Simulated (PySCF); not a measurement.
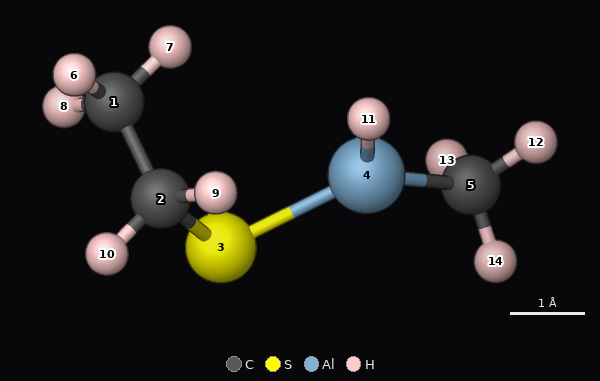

The starting structure (ball-and-stick view, seen at a tilt; atoms are numbered from 1 in the order of the input). Sticks mark near contacts.

Geometry relaxation, with input and output: C3H9AlS

C3H9AlS, computed with PBE0-D3(BJ)/def2-SVP geometry optimisation, gas phase (PySCF 2.14.0).

It belongs to a series of runs on one base structure; here: H on Al replaced by CH3.

The program's output:
```
step   0  E = -759.71317557  max force = 0.036561
step   1  E = -759.71714526  max force = 0.004899
step   2  E = -759.71728332  max force = 0.001131
step   3  E = -759.71731127  max force = 0.000684
step   4  E = -759.71731645  max force = 0.000298
optimisation converged
```

Trajectory as extended XYZ (Å, eV, eV/Å), 5 frames, from step=0 to step=4:
```
14
Properties=species:S:1:pos:R:3:forces:R:3 step=0 energy=-20672.84848
C    -2.3667   -0.1503   -0.1132   -0.7892   1.8801   0.3558
C    -1.6414   -0.2841    1.1875    0.5979   0.2194   0.2669
S    -0.1272   -1.2933    0.9663    0.7930   0.3454  -0.0669
Al    1.2687    0.3625    0.3897   -0.3490  -0.8556   0.1608
C     3.1142    0.0388   -0.1459   -0.0833   0.5043   0.4789
H    -3.3188    0.4254    0.0462    0.4640  -0.3715  -0.1804
H    -1.7673    0.4236   -0.8360    0.0213  -0.0317  -0.0513
H    -2.6056   -1.0936   -0.5446   -0.2725  -1.1775  -0.5056
H    -1.3518    0.7057    1.6067   -0.2455  -0.3630  -0.1375
H    -2.2338   -0.8121    1.9412   -0.1465  -0.0414   0.1368
H     0.5350    1.7370    0.4972   -0.0755   0.4535  -0.0025
H     3.6348    0.9638   -0.4351   -0.0449   0.0747  -0.0587
H     3.1681   -0.6513   -0.9794    0.0764  -0.4674  -0.4510
H     3.6846   -0.3873    0.6916    0.0537  -0.1692   0.0548
14
Properties=species:S:1:pos:R:3:forces:R:3 step=1 energy=-20672.95651
C    -2.4428   -0.1461   -0.1159   -0.0094  -0.2519  -0.0549
C    -1.6325   -0.3010    1.1536    0.0638  -0.0845  -0.0256
S    -0.0407   -1.2014    0.9059   -0.0619   0.0778  -0.0349
Al    1.3097    0.4415    0.3893   -0.1436  -0.0561   0.0288
C     3.1514    0.0316   -0.1008    0.0246  -0.0360  -0.0779
H    -3.4126    0.3207    0.1115   -0.0658   0.0563  -0.0081
H    -1.9215    0.4875   -0.8484    0.0182   0.0128  -0.0279
H    -2.6410   -1.1255   -0.5894    0.0643   0.1579   0.0631
H    -1.4274    0.6808    1.6022    0.0197   0.0275   0.0635
H    -2.1838   -0.8960    1.8975    0.0231   0.0236   0.0121
H     0.6377    1.8848    0.4715    0.0743   0.0110  -0.0188
H     3.7118    0.9315   -0.3973    0.0143   0.0159  -0.0190
H     3.1886   -0.6842   -0.9432   -0.0068   0.0663   0.0953
H     3.6951   -0.4343    0.7380   -0.0148  -0.0205   0.0043
14
Properties=species:S:1:pos:R:3:forces:R:3 step=2 energy=-20672.96026
C    -2.4408   -0.1466   -0.1139   -0.0435  -0.0230   0.0130
C    -1.6307   -0.3023    1.1563    0.0284  -0.0132  -0.0104
S    -0.0432   -1.1943    0.8921    0.0126   0.0187  -0.0172
Al    1.3014    0.4509    0.3793   -0.0582  -0.0487   0.0184
C     3.1440    0.0280   -0.0986    0.0222   0.0409  -0.0123
H    -3.4160    0.3179    0.1076    0.0111   0.0072  -0.0130
H    -1.9181    0.4911   -0.8434    0.0033   0.0029  -0.0013
H    -2.6274   -1.1214   -0.5905    0.0189   0.0165   0.0084
H    -1.4248    0.6763    1.6157   -0.0147  -0.0053   0.0092
H    -2.1749   -0.9033    1.8999   -0.0088   0.0111   0.0078
H     0.6518    1.9030    0.4553    0.0370   0.0119  -0.0101
H     3.7148    0.9224   -0.3951    0.0020  -0.0088  -0.0019
H     3.1799   -0.6892   -0.9354   -0.0006  -0.0043   0.0047
H     3.6761   -0.4424    0.7452   -0.0096  -0.0060   0.0045
14
Properties=species:S:1:pos:R:3:forces:R:3 step=3 energy=-20672.96102
C    -2.4474   -0.1442   -0.1105   -0.0073   0.0352   0.0081
C    -1.6336   -0.3026    1.1572    0.0013   0.0064   0.0004
S    -0.0471   -1.1916    0.8818    0.0100  -0.0028   0.0008
Al    1.3017    0.4485    0.3704   -0.0139  -0.0073   0.0082
C     3.1479    0.0261   -0.0970    0.0011   0.0196   0.0042
H    -3.4236    0.3189    0.1099    0.0128  -0.0049   0.0016
H    -1.9253    0.4967   -0.8380   -0.0023  -0.0012   0.0019
H    -2.6282   -1.1172   -0.5895   -0.0054  -0.0246  -0.0130
H    -1.4295    0.6738    1.6221   -0.0034  -0.0033  -0.0046
H    -2.1753   -0.9063    1.9005   -0.0010  -0.0027   0.0026
H     0.6698    1.9081    0.4385    0.0096   0.0103  -0.0032
H     3.7226    0.9182   -0.3924   -0.0062  -0.0058   0.0034
H     3.1881   -0.6940   -0.9304    0.0057  -0.0172  -0.0133
H     3.6719   -0.4442    0.7521   -0.0011  -0.0017   0.0028
14
Properties=species:S:1:pos:R:3:forces:R:3 step=4 energy=-20672.96116
C    -2.4499   -0.1423   -0.1096    0.0064   0.0153   0.0007
C    -1.6337   -0.3022    1.1565   -0.0066   0.0004   0.0024
S    -0.0463   -1.1883    0.8776    0.0025   0.0008   0.0023
Al    1.3022    0.4518    0.3673    0.0014  -0.0034   0.0019
C     3.1480    0.0222   -0.0957   -0.0036   0.0012  -0.0027
H    -3.4260    0.3185    0.1136    0.0000  -0.0019   0.0031
H    -1.9302    0.5015   -0.8363   -0.0009  -0.0008   0.0009
H    -2.6292   -1.1148   -0.5912   -0.0050  -0.0091  -0.0045
H    -1.4313    0.6734    1.6235    0.0006   0.0011  -0.0032
H    -2.1734   -0.9084    1.8994   -0.0006  -0.0008  -0.0013
H     0.6793    1.9158    0.4316    0.0023   0.0008  -0.0001
H     3.7262    0.9116   -0.3912    0.0003  -0.0003   0.0008
H     3.1888   -0.7007   -0.9273    0.0030  -0.0043  -0.0017
H     3.6676   -0.4480    0.7563    0.0002   0.0010   0.0015
```

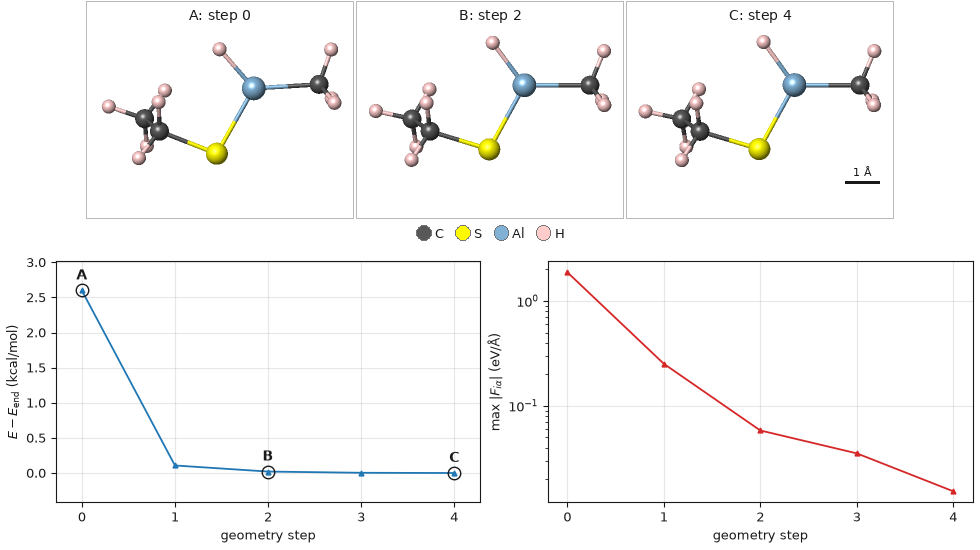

Frames of the relaxation (ball-and-stick view, seen at a tilt) above the curves, on which the letters mark them (steps are counted from 0).

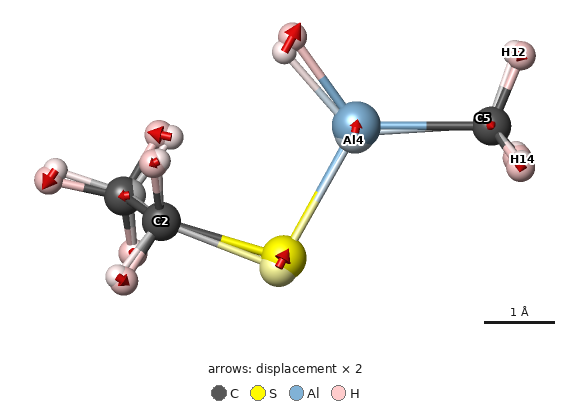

Start (faint) and end (solid) with the displacements as red arrows, magnified 2 times (ball-and-stick view, seen at a tilt). The two geometries are laid on each other by the best rigid fit. Over 4 geometry steps the energy falls by 2.60 kcal/mol. The largest force component goes from 1.9 to 0.015 eV/Å. The atom that moves furthest after the best rigid fit is H11 (0.25 Å). Largest moves by element: H 0.25 Å, S 0.16 Å, Al 0.10 Å, C 0.09 Å. Among the contacts that change: S3–Al4 2.241 → 2.184 Å, C1–H8 1.064 → 1.100 Å, Al4–H11 1.562 → 1.592 Å, C1–H6 1.124 → 1.102 Å. Among the angles that change: S3–Al4–H11 109.9° → 116.1°, S3–Al4–C5 122.5° → 118.3°, C2–S3–Al4 98.0° → 101.9°. (Atoms are counted from 1 in the order of the input.)

The run was set up as follows.

The input:
```
{"job": {"xc": "PBE0", "basis": "def2-SVP", "d3": "d3bj", "grid": 1, "shake": 0.01, "kind": "geom"}, "charge": 0, "multiplicity": 1}
C     -2.366690    -0.150290    -0.113190
C     -1.641380    -0.284090     1.187470
S     -0.127230    -1.293260     0.966260
Al     1.268720     0.362550     0.389690
C      3.114220     0.038820    -0.145850
H     -3.318840     0.425350     0.046200
H     -1.767280     0.423630    -0.836010
H     -2.605630    -1.093600    -0.544600
H     -1.351750     0.705710     1.606740
H     -2.233800    -0.812120     1.941180
H      0.534980     1.737000     0.497240
H      3.634820     0.963790    -0.435060
H      3.168070    -0.651280    -0.979400
H      3.684630    -0.387290     0.691580
```

The first line tells a small driver script what to run in PySCF; the rest is the geometry in Å.

Run as:
```bash
OMP_NUM_THREADS=1 python <driver script> task.json out
```

Key numbers:

- outcome: converged
- total energy: −759.717316 hartree
- dipole moment: 0.96 D
- point group: C1
- hardware: 1 CPU thread, shared host
- wall time: 39 s
- peak memory: 0.51 GiB

Hardware: one thread of Arm Neoverse N1. The machine was shared with other jobs.
